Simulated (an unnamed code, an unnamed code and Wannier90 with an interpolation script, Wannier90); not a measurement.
# G0W0 band structure of BP (honeycomb monolayer), part 2 of 3

G0W0 gives levels on a mesh alone; what do the bands of BP (honeycomb monolayer) look like between the points?

unnamed code; PBE, Wannier functions and G0W0, plane waves, PAW. Known limits of the many-body steps: not at the basis limit.

So far. Step 2 (PBE bands): The gap is direct, at (0.333, 0.333, 0.000).

**4. Wannier functions by Wannier90 (B:2s B:2p P:3p) on 24×24×1**

Localised functions give a small Hamiltonian that interpolates between mesh points at no cost.

This step: maximally localised Wannier functions from the overlaps of PBE states (plane waves, PAW).

w.win reads:

```
num_iter = 1200
conv_tol = 1.0e-8
conv_window = 5
dis_num_iter = 4000
dis_conv_tol = 1.0e-8
dis_mix_ratio = 0.7
write_hr = true
use_ws_distance = false
num_print_cycles = 50
! dft wannier90 interface
! projections by site (counted from 0) and shell: 0 2S, 0 2P, 1 3P
! states of the run's bands (counted from 1): 1-41
num_bands = 41
num_wann  = 7
dis_win_min = -13.59
dis_win_max = 15.08
dis_froz_min = -13.59
dis_froz_max = -1.43
guiding_centres = true
shell_list = 5 1

begin unit_cell_cart
Ang
       3.2141843468143807                      0.0                      0.0
      -1.6070921734071903        2.783565296787546                      0.0
                      0.0                      0.0                     23.2
end unit_cell_cart

begin atoms_frac
B         0.3333333333333333       0.6666666666666666                      0.5
P         0.6666666666666666       0.3333333333333333                      0.5
end atoms_frac

mp_grid = 24 24 1

[... the mesh's points ...]
```

Run with:

```console
> OMP_NUM_THREADS=1 mpirun -n 8 wannier90.x w > wannier90.x.log
```

Numbers of over 12 decimals in the logs are rounded to 6 here.

Output:

```text
TEM
                                    ------

                              Lattice Vectors (Ang)
                    a_1     3.214184   0.000000   0.000000
                    a_2    -1.607092   2.783565   0.000000
                    a_3     0.000000   0.000000  23.200000

                   Unit Cell Volume:     207.56789  (Ang^3)

                        Reciprocal-Space Vectors (Ang^-1)
                    b_1     1.954830   1.128622  -0.000000
                    b_2     0.000000   2.257244   0.000000
                    b_3     0.000000  -0.000000   0.270827

 *----------------------------------------------------------------------------*
 |   Site       Fractional Coordinate          Cartesian Coordinate (Ang)     |
 +----------------------------------------------------------------------------+
 | b    1   0.33333   0.66667   0.50000   |   -0.00000   1.85571  11.60000    |
 | p    1   0.66667   0.33333   0.50000   |    1.60709   0.92786  11.60000    |
 *----------------------------------------------------------------------------*
                                ------------
                                K-POINT GRID
                                ------------

             Grid size = 24 x 24 x  1      Total points =  576

 *---------------------------------- MAIN ------------------------------------*
 |  Number of Wannier Functions               :                 7             |
 |  Number of Objective Wannier Functions     :                 7             |
 |  Number of input Bloch states              :                41             |
 |  Output verbosity (1=low, 5=high)          :                 1             |
 |  Timing Level (1=low, 5=high)              :                 1             |
 |  Optimisation (0=memory, 3=speed)          :                 3             |
 |  Length Unit                               :               Ang             |
 |  Post-processing setup (write *.nnkp)      :                 F             |
 |  Using Gamma-only branch of algorithms     :                 F             |
 *----------------------------------------------------------------------------*
 *------------------------------- WANNIERISE ---------------------------------*
 |  Total number of iterations                :              1200             |
 |  Number of CG steps before reset           :                 5             |
 |  Trial step length for line search         :             2.000             |
 |  Convergence tolerence                     :         0.100E-07             |
 |  Convergence window                        :                 5             |
 |  Iterations between writing output         :                50             |
 |  Iterations between backing up to disk     :               100             |
 |  Write r^2_nm to file                      :                 F             |
 |  Write xyz WF centres to file              :                 F             |
 |  Write on-site energies <0n|H|0n> to file  :                 F             |
 |  Use guiding centre to control phases      :                 T             |
 |  Use phases for initial projections        :                 F             |
 |  Iterations before starting guiding centres:                 0             |
 |  Iterations between using guiding centres  :                 1             |
 *----------------------------------------------------------------------------*
 *------------------------------- DISENTANGLE --------------------------------*
 |  Using band disentanglement                :                 T             |
 |  Total number of iterations                :              4000             |
 |  Mixing ratio                              :             0.700             |
 |  Convergence tolerence                     :         1.000E-08             |
 |  Convergence window                        :                 3             |
 *----------------------------------------------------------------------------*
 *-------------------------------- PLOTTING ----------------------------------*
 |  Plotting Hamiltonian in WF basis          :                 T             |
 *----------------------------------------------------------------------------*

 *---------------------------------- K-MESH ----------------------------------*
 +----------------------------------------------------------------------------+
 |                    Distance to Nearest-Neighbour Shells                    |
 |                    ------------------------------------                    |
 |          Shell             Distance (Ang^-1)          Multiplicity         |
 |          -----             -----------------          ------------         |
 |             1                   0.094052                      6            |
 |             2                   0.162903                      6            |
 |             3                   0.188104                      6            |
 |             4                   0.248838                     12            |
 |             5                   0.270827                      2            |
 |             6                   0.282155                      6            |
 |             7                   0.286693                     12            |
 |             8                   0.316045                     12            |
[...]
Sum of centres and spreads (  4.821277, 10.207349, 81.200000 )    16.45492455

      0     0.165E+02     0.0000000000       16.4549245516      21.40  <-- CONV
        O_D=      0.3213595 O_OD=      6.0024807 O_TOT=     16.4549246 <-- SPRD
 ------------------------------------------------------------------------------
 Cycle:      1
  WF centre and spread    1  (  0.000000,  1.852330,-11.600000 )     3.14345317
  WF centre and spread    2  (  0.000000,  1.855710, 11.600000 )     1.85499544
  WF centre and spread    3  ( -0.000000,  1.677813, 11.600000 )     2.24016080
  WF centre and spread    4  (  0.000000,  2.038326, 11.600000 )     2.24229063
  WF centre and spread    5  (  1.607092,  0.927855,-11.600000 )     1.83394687
  WF centre and spread    6  (  1.607092,  0.560034,-11.600000 )     2.26279909
  WF centre and spread    7  (  1.607092,  1.295107,-11.600000 )     2.26549294
  Sum of centres and spreads (  4.821277, 10.207175,-11.600000 )    15.84313894

      1    -0.612E+00     0.4701502083       15.8431389408      21.42  <-- CONV
        O_D=      0.2507273 O_OD=      5.4613274 O_TOT=     15.8431389 <-- SPRD
 Delta: O_D= -0.7063227E-01 O_OD= -0.5411533E+00 O_TOT= -0.6117856E+00 <-- DLTA
 ------------------------------------------------------------------------------
 Cycle:     50
  WF centre and spread    1  (  0.000000,  1.501038,-11.600000 )     2.53263427
[...]
WF centre and spread    5  (  1.607092,  0.927855,-11.600000 )     1.83883279
  WF centre and spread    6  (  1.607092,  0.493419,-11.600000 )     1.81591990
  WF centre and spread    7  (  1.607092,  1.377226,-11.600000 )     1.80431906
  Sum of centres and spreads (  4.821277, 10.207253,-11.600000 )    13.48442600

     50    -0.154E-01     0.2022107573       13.4844260029      21.83  <-- CONV
        O_D=      0.1324492 O_OD=      3.2208925 O_TOT=     13.4844260 <-- SPRD
 Delta: O_D= -0.3300814E-02 O_OD= -0.1207695E-01 O_TOT= -0.1537777E-01 <-- DLTA
 ------------------------------------------------------------------------------
 Cycle:    100
  WF centre and spread    1  (  0.000000,  1.242490,-11.600000 )     2.11471193
[...]
WF centre and spread    5  (  1.607092,  0.927855,-11.600000 )     1.83891586
[...]
Sum of centres and spreads (  4.821277, 10.207594,-11.600000 )    12.89662411

    100    -0.328E-02     0.0597723280       12.8966241130      22.23  <-- CONV
        O_D=      0.1015999 O_OD=      2.6639400 O_TOT=     12.8966241 <-- SPRD
 Delta: O_D= -0.7975932E-04 O_OD= -0.3195859E-02 O_TOT= -0.3275618E-02 <-- DLTA
 ------------------------------------------------------------------------------
 Cycle:    150
[...]
Sum of centres and spreads (  4.821277, 10.207680,-11.600000 )    12.85348440

    150    -0.113E-03     0.0117973956       12.8534843950      22.64  <-- CONV
        O_D=      0.0977866 O_OD=      2.6246135 O_TOT=     12.8534844 <-- SPRD
 Delta: O_D= -0.5272890E-05 O_OD= -0.1081685E-03 O_TOT= -0.1134414E-03 <-- DLTA
 ------------------------------------------------------------------------------
 Cycle:    200
[...]
Sum of centres and spreads (  4.821277, 10.207693,-11.600000 )    12.85215596

    200    -0.290E-05     0.0024581919       12.8521559626      23.04  <-- CONV
        O_D=      0.0973482 O_OD=      2.6237234 O_TOT=     12.8521560 <-- SPRD
 Delta: O_D= -0.1454725E-05 O_OD= -0.1446993E-05 O_TOT= -0.2901719E-05 <-- DLTA
 ------------------------------------------------------------------------------
 Cycle:    250
[...]
WF centre and spread    3  ( -0.000000,  1.644104, 11.600000 )     1.89526686
  WF centre and spread    4  (  0.000000,  2.674822, 11.600000 )     1.64551865
[...]
WF centre and spread    7  (  1.607092,  1.385074,-11.600000 )     1.79865065
  Sum of centres and spreads (  4.821277, 10.207696,-11.600000 )    12.85211536

    250    -0.104E-06     0.0003726522       12.8521153586      23.45  <-- CONV
        O_D=      0.0972782 O_OD=      2.6237529 O_TOT=     12.8521154 <-- SPRD
 Delta: O_D= -0.5605496E-06 O_OD=  0.4564526E-06 O_TOT= -0.1040970E-06 <-- DLTA
 ------------------------------------------------------------------------------

             <<<     Delta < 1.000E-08  over  5 iterations     >>>
             <<< Wannierisation convergence criteria satisfied >>>

 Final State
  WF centre and spread    1  (  0.000000,  1.223384,-11.600000 )     2.02855065
  WF centre and spread    2  (  0.000000,  1.855710, 11.600000 )     1.84808499
  WF centre and spread    3  ( -0.000000,  1.644095, 11.600000 )     1.89524268
  WF centre and spread    4  (  0.000000,  2.674826, 11.600000 )     1.64579991
  WF centre and spread    5  (  1.607092,  0.927855,-11.600000 )     1.83891813
  WF centre and spread    6  (  1.607092,  0.496734,-11.600000 )     1.79684199
  WF centre and spread    7  (  1.607092,  1.385093,-11.600000 )     1.79867582
  Sum of centres and spreads (  4.821277, 10.207696,-11.600000 )    12.85211417

         Spreads (Ang^2)       Omega I      =    10.131084296
        ================       Omega D      =     0.097267102
                               Omega OD     =     2.623762768
    Final Spread (Ang^2)       Omega Total  =    12.852114165
 ------------------------------------------------------------------------------

 Writing checkpoint file w.chk... done

 *---------------------------------------------------------------------------*
 |                               PLOTTING                                    |
 *---------------------------------------------------------------------------*

 All done: wannier90 exiting
```

This step gave:

- gauge-invariant spread: 10.13 Å²
- diagonal spread: 0.09727 Å²
- off-diagonal spread: 2.624 Å²
- total spread: 12.85 Å²
- disentanglement steps: 846
- r.m.s. interpolation error: 3.81e-4 eV
- r.m.s. error near the gap: 5.64e-4 eV

Near the gap the model misses directly solved bands by 0.6 meV r.m.s. and by 3 meV at most in the window tested. This tests the starting bands, not the corrections carried with them.

Wannier functions, by row:

```
function  x (Å)  y (Å)  z (Å)  spread (Å²)  nearest atom  distance (Å)
       1      0  1.223  -11.6        2.029            B1         0.632
       2      0  1.856   11.6        1.848            B1             0
       3      0  1.644   11.6        1.895            B1         0.212
       4      0  2.675   11.6        1.646            B1         0.819
       5  1.607  0.928  -11.6        1.839            P2             0
       6  1.607  0.497  -11.6        1.797            P2         0.431
       7  1.607  1.385  -11.6        1.799            P2         0.457
```

Frozen up to 3.70 eV; above it the model need not follow the bands. The electronic bands at the labelled points (eV, zero at the valence-band top):

```
point  band 2  band 3  band 4  band 5  band 6  band 7  band 8
    Γ   -4.13   -1.66   -1.66    4.65    4.65    5.63    8.67
    M   -8.32   -3.64   -1.05    1.47    2.83   11.11   12.64
    K   -7.91   -6.26    0.00    0.90    7.60    9.99   10.09
    Γ   -4.13   -1.66   -1.66    4.65    4.65    5.63    8.67
```

The same for Kohn-Sham, solved directly:

```
point  band 2  band 3  band 4  band 5  band 6  band 7  band 8
    Γ   -4.13   -1.66   -1.66    3.76    4.65    4.65    4.89
    M   -8.32   -3.64   -1.05    1.47    2.83    7.83    8.78
    K   -7.91   -6.26    0.00    0.90    6.38    7.27    8.44
    Γ   -4.13   -1.66   -1.66    3.76    4.65    4.65    4.89
```

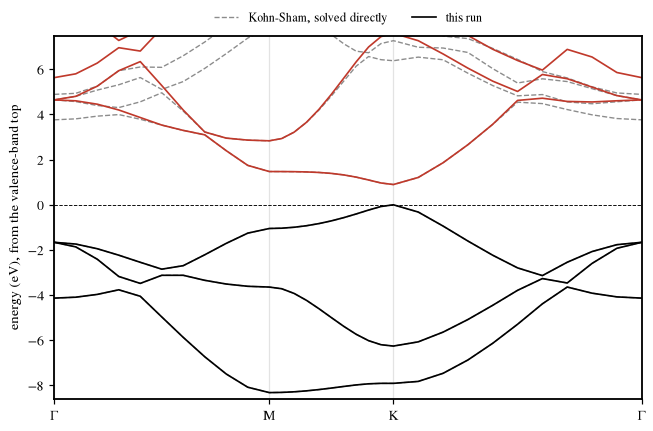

Electronic bands along the path; lines of filled and empty bands in two colours; dashed: Kohn-Sham, solved directly.

**5. G0W0 at every point of the mesh: 12×12×1 mesh, 337 empty bands, screening to 80 eV**

G0W0 replaces the xc potential by the self-energy, built once from these orbitals. Only a window of levels is corrected, while the sums run over the empty bands that the input names.

This step: G0W0 on PBE, plane waves, PAW.

input.yaml reads:

```yaml
crystal:
  lattice:
    - [3.2141843468, 0.0, 0.0]
    - [-1.6070921734, 2.7835652968, 0.0]
    - [0.0, 0.0, 23.2]
  atoms:
    - { symbol: B, position: [0.3333333333, 0.6666666667, 0.5000000158] }
    - { symbol: P, position: [0.6666666667, 0.3333333333, 0.4999999842] }
  periodic: [true, true, false]
kpoints:
  mp_grid: { grid: [12, 12, 1] }
hamiltonian:
  xc: pbe
scf:
  occupations: { method: fixed }
gw:
  n_empty_bands: 337
  ecut_chi: 80.0
  qp_bands: [v3, c2]
  screening: { model: contour_deformation }
```

Run with:

```console
> dft run input.yaml --threads 12 --pin off --max-ram 22118MiB --backend cpu --events-out ev --progress --plain --runs-dir out
```

Output:

```text
[...]
Crystal: 2 atoms, lattice volume = 207.568 Å³
Basis set: ecut = 420 eV, 4097 PW (Γ)
Bands: 8, of which v1, the nominal top of the filled ones, is band 4 counted from 1 (3 counted from 0)
Symmetry: 12 space group operations
[...]
k-points: 19 of 144 (time reversal used)
[...]
SCF iter   1: F=—  HF=-911.682225 eV  |F-HF|=—  |Δ(HF+E_count)|=         —  Δρ=9.03e-4  dr2=1.94e-3  ethr=1.77e-3  ⟨swp⟩=6.8  Hψ=1300  notcnv=0  defer=33
[...]
SCF iter   6: F=-911.683779 eV  HF=-911.683779 eV  |F-HF|=1.13e-8  |Δ(HF+E_count)|=   1.14e-7  Δρ=3.32e-6  dr2=2.93e-8  ethr=1.25e-9  ⟨swp⟩=11.8  Hψ=1279  notcnv=0
SCF 1 converged in 6 iterations: F = -911.683779 eV  dr2 = 2.93e-8
[...]
G₀W₀ screening: q 1/19
[... further progress lines ...]
SCF converged after 6 iterations
Free energy (F): -911.683779 eV
[...]
Internal energy: -911.683779 eV  (E = F + TS)
E sigma→0 (E₀):  -911.683779 eV
Fermi energy:    -5.124072 eV
[...]
--- Band table (eV; the first three rows and the last of 19) ---
[...]
° read free of the cell's end (the report's vacuum.weakly_bound_levels)
--- G₀W₀: contour deformation, 7 samples at zero and on the imaginary axis and 5 off it, 144 q-points, 337 empty bands' worth ---
  eigenvalues of the whole cell's RPA ε∞ on this k-mesh (on a slab, of 1 + 4πα/V) = 1.1058, 4.0270, 4.0270; static W/v taken at q = 0 is 0.506518
  `?` marks the rows in doubt; gw_qp.tsv's column doubts and the gw_qp event give each row's grounds
    ik  band        ε_KS         Σx   Σc(E_QP)       V_xc       Z   E_QP_lin       E_QP  E_QP is
     0     2     -9.2581   -14.8929     3.4164   -11.0713  0.5746    -9.6941    -9.6632  root ?
     0     3     -6.7860   -17.6840     2.1023   -15.1280  0.6679    -7.2660    -7.2396  root
     0     4     -6.7860   -17.6840     2.1023   -15.1280  0.6679    -7.2660    -7.2396  root
     0     5     -1.3606    -1.6736    -2.4532    -4.2386  0.7465    -1.2478    -1.2489  root
     0     6     -0.4770    -7.7445    -4.7954   -13.2126  0.6551     0.2912     0.1956  root ?
     1     2     -9.1437   -14.8388     3.3514   -11.0893  0.5665    -9.5621    -9.5418  root ?
     1     3     -7.3221   -17.7950     2.2972   -15.0451  0.6527    -7.8051    -7.7748  root
     1     4     -6.9896   -17.6606     2.1627   -15.0419  0.6633    -7.4726    -7.4456  root
     1     5     -1.2440    -1.9003    -2.5549    -4.5958  0.7405    -1.1014    -1.1033  root
     1     6     -0.6635    -7.3968    -4.5911   -12.6262  0.6614     0.0557    -0.0252  root ?
     2     2     -8.8033   -14.6748     3.1316   -11.1456  0.5677    -9.2241    -9.2009  root ?
     2     3     -8.5835   -18.1501     2.8378   -14.8565  0.5792    -9.0065    -9.0392  root ?
     2     4     -7.4602   -17.6767     2.3309   -14.8831  0.6535    -7.9527    -7.9228  root
     2     5     -1.1792    -6.9036    -4.3491   -11.8449  0.6694    -0.5258    -0.5870  root
     2     6     -0.7605    -2.3083    -2.6753    -5.1612  0.7353    -0.5795    -0.5829  root
     3     2    -10.0915   -18.6338     3.5619   -14.6305  0.6697   -10.5874   -10.5329  root
     3     3     -8.2472   -14.3989     2.7552   -11.2491  0.5714    -8.6660    -8.6418  root ?
     3     4     -7.9758   -17.7650     2.5397   -14.7537  0.6452    -8.4818    -8.4474  root
     3     5     -1.5929    -7.6853    -4.4776   -12.7896  0.6690    -0.8953    -0.9661  root
     3     6     -0.1621    -1.5271    -2.5236    -4.1449  0.7319    -0.0669    -0.0678  root
     4     2    -11.5778   -19.0991     4.2845   -14.3807  0.6687   -12.0746   -12.0117  root
[...]
4     4     -7.5035   -14.0252     2.2021   -11.4222  0.5733    -7.9310    -7.9045  root ?
[...]
5     2    -12.8412   -19.4110     4.8728   -14.0760  0.5868   -13.3018   -13.3034  root ?
[...]
6     2    -13.4431   -19.4612     5.1769   -13.8203  0.5892   -13.9268   -13.9070  root ?
[...]
7     2     -8.9163   -14.7297     3.2069   -11.1263  0.5644    -9.3316    -9.3127  root ?
[...]
8     2     -9.4128   -18.5114     3.2496   -14.8133  0.5938    -9.8520    -9.8613  root ?
     8     3     -8.4673   -14.5089     2.9111   -11.2057  0.5689    -8.8864    -8.8594  root ?
[...]
9     4     -7.8137   -14.1775     2.4390   -11.3412  0.5702    -8.2334    -8.2110  root ?
[...]
17     2    -12.9610   -19.8209     5.0650   -14.2933  0.5873   -13.4471   -13.4235  root ?
    17     3    -10.9568   -17.6993     3.7696   -13.5159  0.5752   -11.3887   -11.3705  root ?
    17     4     -5.6152   -13.1429     0.5973   -12.1612  0.6572    -6.0170    -5.9997  root
    17     5     -3.7732    -7.9725    -3.1138   -11.4468  0.6627    -3.3978    -3.4127  root
    17     6      1.3150    -6.7466    -5.3991   -12.6963  0.7662     2.0286     1.8656  root ?
    18     2    -13.0333   -20.0182     5.1794   -14.3709  0.5694   -13.5277   -13.5011  root ?
    18     3    -11.3816   -17.5571     3.9287   -13.2260  0.5670   -11.8088   -11.7839  root ?
    18     4     -5.1241   -13.4202     0.3274   -12.7272  0.6683    -5.5034    -5.4897  root
    18     5     -4.2270    -7.7658    -2.8962   -11.0120  0.6713    -3.8644    -3.8769  root
    18     6      1.2581    -3.4110    -4.0313    -7.7683  0.7521     1.5947     1.5841  root
```

It took 4.6 min on 12 threads; peak memory 5.4 GiB; 50 min of CPU time.

This step gave:

* bands summed: 341
* plane waves in the screening matrix: 339
* q-points in the mesh: 144
* G0W0 gap on the mesh: 1.613 eV
* k of the valence top: 0.3333, 0.3333, 0
* k of the conduction bottom: 0.3333, 0.3333, 0
* starting gap on the mesh: 0.8971 eV
* Z at the valence top: 0.6683
* Z at the conduction bottom: 0.6713
* least direct G0W0 gap on the computed points: 1.613 eV

The gap on the mesh goes from 0.90 eV to 1.61 eV, a correction of +0.72 eV. Between the two edge states, bare exchange in place of the xc potential would open the gap by 3.94 eV, and correlation takes back 3.22 eV.

(Part 2 of 3 ends here.)

[Paths, hosts, dates, memory and timing lines, banners, echoed tables and standing remarks are left out of the program output.]

[Logs are printed without paths, hosts, clocks, repeated set-up lines and the standing remarks that a program may print on its own settings, such as how far it seeks lower states.]

[Runs of the session that timed out or met a known fault of the program may be left out.]

[Hosts, paths, dates, database ids (printed as entryN), source tags and the programs' standing remarks are cut or masked in the printed files.]
